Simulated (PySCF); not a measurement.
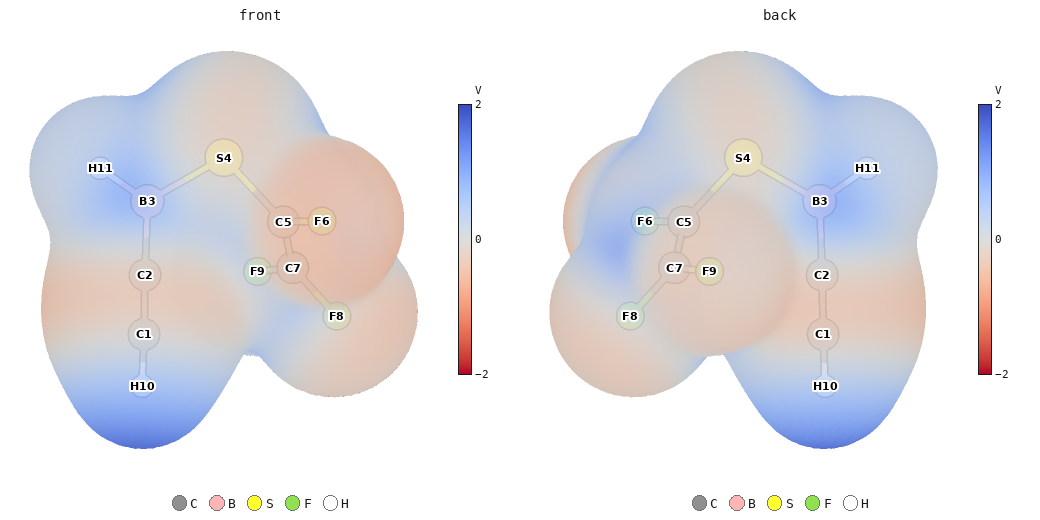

*C4H2BF3S (SMILES C#CBSC(F)=C(F)F). The molecular electrostatic potential painted on the density surface at 0.001 e/bohr³, seen from the front and from behind; red is negative and blue positive.*

Geometry: GFN2-xTB.

Method: CAM-B3LYP/def2-SVPD, SCF density, gas phase in PySCF.

```xyz
11

C     0.3978    0.3787   -2.5108
C     0.9927   -0.0612   -1.5582
B     1.7152   -0.5970   -0.3625
S     1.0529   -0.4259    1.2803
C    -0.4908    0.4039    1.0066
F    -0.6024    1.6195    1.5579
C    -1.5201   -0.1131    0.3435
F    -2.6780    0.4923    0.1258
F    -1.5041   -1.3163   -0.2121
H    -0.1073    0.7540   -3.3537
H     2.7495   -1.1323   -0.4289
```

**Which sites attract a positive test charge, and which a negative one?**

A positive charge is drawn to the negative regions and a negative charge to the positive ones. The most negative region (about −0.5 V) lies over F6, the most positive (about +1.5 V) over H10.

**How polar is the molecule by this calculation?**

Its dipole moment is 1.20 D.

The TDDFT CAM-B3LYP/def2-SVPD run behind this (11 atoms in its input) needed 2.1 min (wall time) on one thread of Intel Xeon at 2.5 GHz, with a peak memory of 0.95 GiB. The host was shared with other jobs.
